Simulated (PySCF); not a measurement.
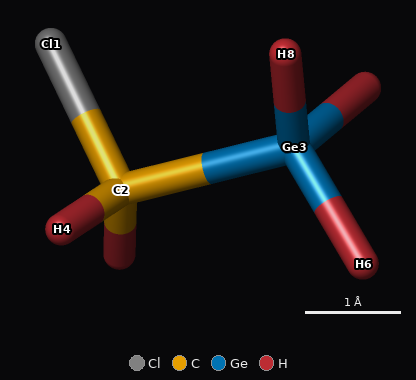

**Figure 1.** The input geometry (stick view, seen at a tilt; atoms are numbered from 1 in the order of the input). Sticks mark near contacts.

NMR shielding calculation of CH$_{5}$ClGe

CH$_{5}$ClGe, SMILES Cl[CH2][GeH3], computed with GIAO PBE0/pcSseg-1 NMR shielding, non-relativistic, gas phase (PySCF 2.14.0).

The geometry comes from this level: GFN2-xTB. Figures and captions count atoms from 1; the log counts them from 0 in places.

What the program printed:
```
coarse grid: 31272 points
cycle   1  E = -2577.5471163065  dE = -5.890e-01  |g| = 8.332e-01  |ddm| = 2.553e+00
cycle   2  E = -2577.5400464426  dE =  7.070e-03  |g| = 8.010e-01  |ddm| = 7.575e-01
cycle   3  E = -2577.5891020948  dE = -4.906e-02  |g| = 7.117e-02  |ddm| = 4.528e-01
cycle   4  E = -2577.5895828589  dE = -4.808e-04  |g| = 1.089e-02  |ddm| = 5.213e-02
cycle   5  E = -2577.5896095163  dE = -2.666e-05  |g| = 3.428e-03  |ddm| = 1.221e-02
cycle   6  E = -2577.5896122336  dE = -2.717e-06  |g| = 1.220e-03  |ddm| = 3.633e-03
final grid: 62856 points
cycle   7  E = -2577.5896018377  dE =  3.029e-07  |g| = 1.656e-03  |ddm| = 2.568e-03
cycle   8  E = -2577.5896010909  dE =  7.468e-07  |g| = 2.393e-03  |ddm| = 3.311e-03
cycle   9  E = -2577.5896025092  dE = -1.418e-06  |g| = 8.420e-05  |ddm| = 1.916e-03
cycle  10  E = -2577.5896025108  dE = -1.686e-09  |g| = 1.141e-05  |ddm| = 9.215e-05
cycle  11  E = -2577.5896025109  dE = -2.683e-11  |g| = 1.208e-06  |ddm| = 6.668e-06
```

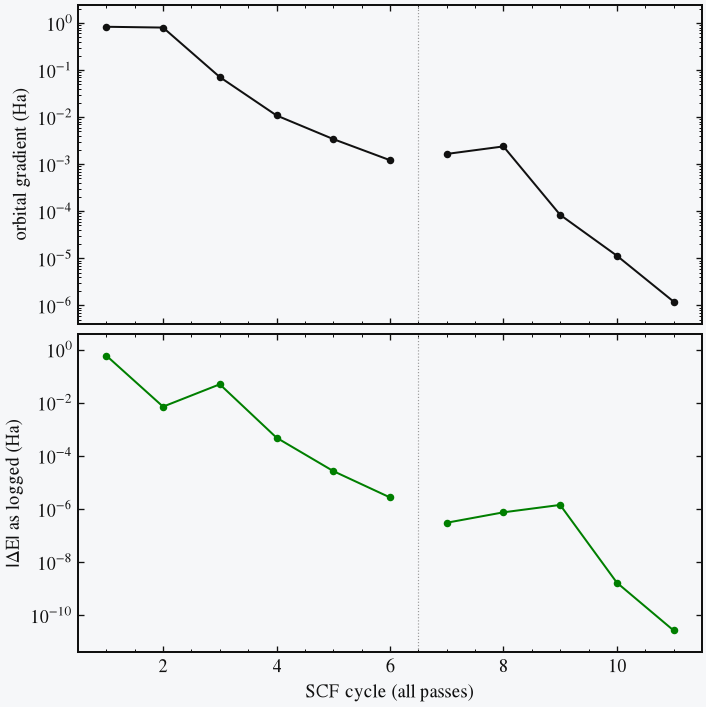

**Figure 2.** Convergence of the self-consistent field: orbital gradient and size of the energy change against the SCF cycle. The dotted line marks the change from a coarse to the final integration grid. The first 6 cycles use a coarse grid, the final grid takes over at cycle 7, and the field converges after 11 cycles in all.

```
converged SCF energy = -2577.5896025109

GIAO shielding tensors (ppm)
atom      isotropic    diamagn.    paramagn.     s11        s22        s33       span
  0 Cl     907.491    1146.238    -238.747    812.615    813.544   1096.313    283.698
  1 C      157.856     249.524     -91.668    135.444    142.800    195.325     59.881
  2 Ge    1545.560    2755.069   -1209.510   1471.246   1495.685   1669.748    198.502
  3 H       28.538      29.365      -0.827     22.485     27.469     35.660     13.175
  4 H       28.537      29.366      -0.829     22.482     27.472     35.657     13.175
  5 H       27.850      28.706      -0.856     20.970     22.190     40.390     19.420
  6 H       28.087      28.598      -0.510     21.521     23.499     39.242     17.721
  7 H       28.088      28.598      -0.511     21.521     23.501     39.241     17.720
```

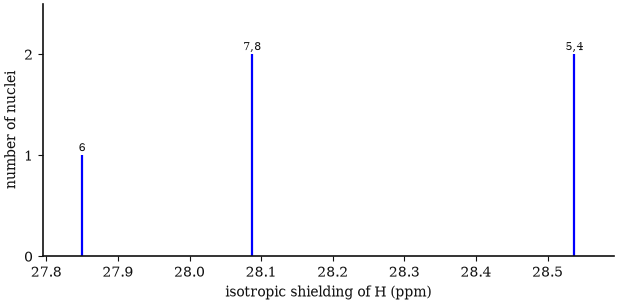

**Figure 3.** Isotropic shieldings of the hydrogen nuclei in this fixed geometry, labelled by atom number; shielding grows to the right, so chemical shift grows to the left. The least shielded is H6 (27.9 ppm), the most shielded H4 (28.5 ppm).

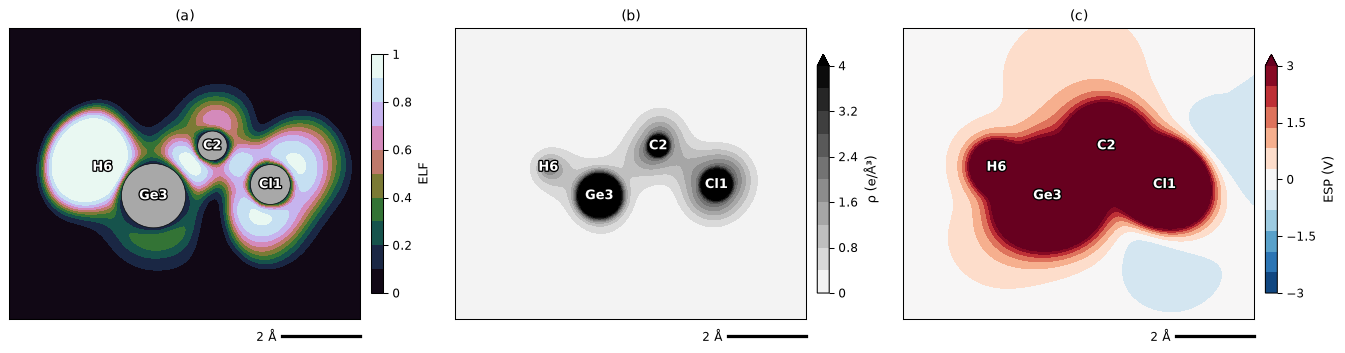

**Figure 4.** (a) ELF; (b) total electron density; (c) molecular electrostatic potential on the plane of atoms C2, Ge3 and H6. Grey discs, where drawn, cover atomic cores. C–Ge (1.97 Å): ρ is about 0.86 e/Å³ halfway; the ELF peaks at about 0.95 in the valence shell of C, 0.7 Å from its nucleus, and is about 0.75 at the midpoint.

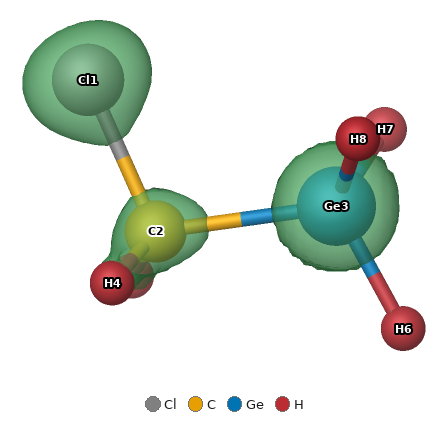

**Figure 5.** Isosurface of the electron density at 1.5 e/Å³ (green), seen face on. At this value the surface falls into six separate pieces. It is pinched off along the C–Cl (1.78 Å), C–Ge (1.97 Å) and Ge–H (1.49 Å) contacts. On the grid the lowest density along these lines, outside the cores, is 1.2 e/Å³ (C–Cl, 1.78 Å), 0.85 e/Å³ (C–Ge, 1.97 Å), 1.9 e/Å³ (C–H, 1.09 Å) and 0.98 e/Å³ (Ge–H, 1.49 Å).

This output came from the following input.

Input:
```
{"job": {"kind": "nmr", "xc": "PBE0", "basis": "pcSseg-1"}, "charge": 0, "multiplicity": 1}
Cl    -1.651688     1.235683     0.749039
C     -0.985450    -0.181595    -0.098734
Ge     0.975501     0.005963    -0.012635
H     -1.360454    -1.068069     0.407840
H     -1.379178    -0.166043    -1.112464
H      1.646196    -1.141119    -0.700607
H      1.369245     1.281173    -0.672394
H      1.394885     0.043419     1.415390
```

The first line tells a small driver script what to run in PySCF; the rest is the geometry in Å.

Command:
```bash
OMP_NUM_THREADS=1 python <driver script> task.json out
```

Key numbers:

| quantity | value |
| --- | --- |
| outcome | converged |
| total energy | −2577.589603 hartree |
| HOMO | −8.04 eV |
| LUMO | 0.38 eV |
| dipole moment | 1.80 D |
| isotropic shielding, Cl | 907.5 ppm |
| isotropic shielding, C | 157.9 ppm |
| isotropic shielding, Ge | 1545.6 ppm |
| isotropic shielding, H | 27.9 to 28.5 ppm |
| hardware | 1 CPU thread, shared host |
| wall time | 8.5 s |
| peak memory | 0.5 GiB |

Remarks:

Spin–orbit coupling is left out, which matters for the heavy atoms.

Hardware: one thread of Arm Neoverse V2. The machine was shared with other jobs.
